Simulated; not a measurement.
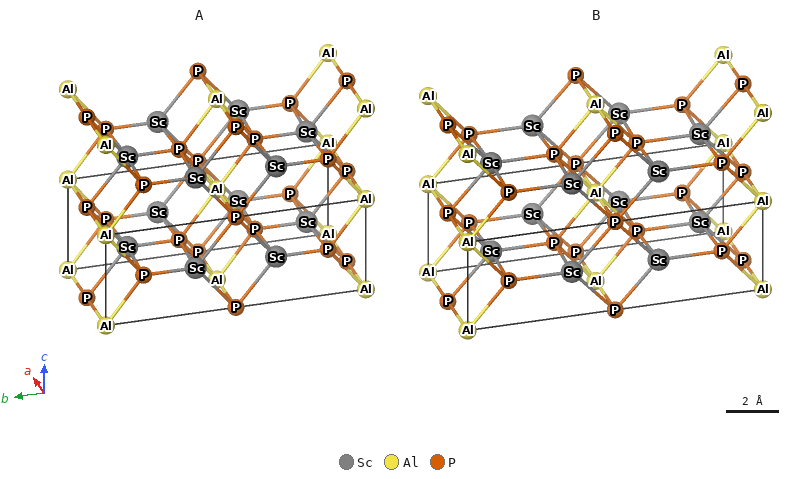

Two geometries of a crystal of Sc2AlP3 (a generated structure, set up in Cmmm) (coarse preliminary run), drawn at one scale. One is the start of a relaxation, the other its converged end. Style: ball-and-stick. Shown: the conventional cell (2 times the calculation's cell), repeated 1 × 1 × 2 with one cell outlined, from a free direction. Lengths and directions refer to the drawn axes.

Theory: DFT PBE, scalar-relativistic, plane waves, PAW. Settings: plane-wave cutoff 420 eV; k-point mesh 4 × 4 × 4; occupations gaussian; smearing width 0.1 eV; no spin polarisation; cell and atoms relaxed; force threshold 0.04 eV/Å; at most 70 steps.

Which of the two is the end point?

Answer. Structure B is the relaxed one. Over 5 accepted moves (6 points after the start) the energy falls by 435 meV per atom. The largest force component goes from 5.5 to 0.033 eV/Å. Pressure: 23.11 GPa at the start and 0.13 GPa at the end. The SCF was repeated once at an unchanged geometry on a basis and grid sized afresh for the cell, which shifted the energy by 2.1 meV per atom at most. The largest moves relative to the cell, 0.10 Å, are those of Sc atoms. Largest moves by element: Sc 0.10 Å, P 0.07 Å. Al stays in place. The drawn cell changes as follows: a 5.018 → 5.230 Å (+4.2 %), b 10.617 → 12.056 Å (+13.6 %), c 3.951 → 3.860 Å (−2.3 %); the volume changes by +15.6 %. Among the contacts that change: P–Sc 2.120 → 2.579 Å, Sc–Sc 3.220 → 3.612 Å, Sc–Sc 3.291 → 3.536 Å, Al–P 2.509 → 2.615 Å. Bond angles that change, for instance: Al–P–Al 104.0° → 97.9°, P–Al–P 76.0° → 82.1°, P–Al–P 104.0° → 97.9°. The space group stays Cmmm (No. 65). The run took 32 s on 1 thread of Intel(R) Xeon(R) Processor @ 2.70GHz, on a shared host, peak memory 0.44 GiB.

Limits of the set-up: the k-point mesh may be coarse for a cell with partly filled bands.
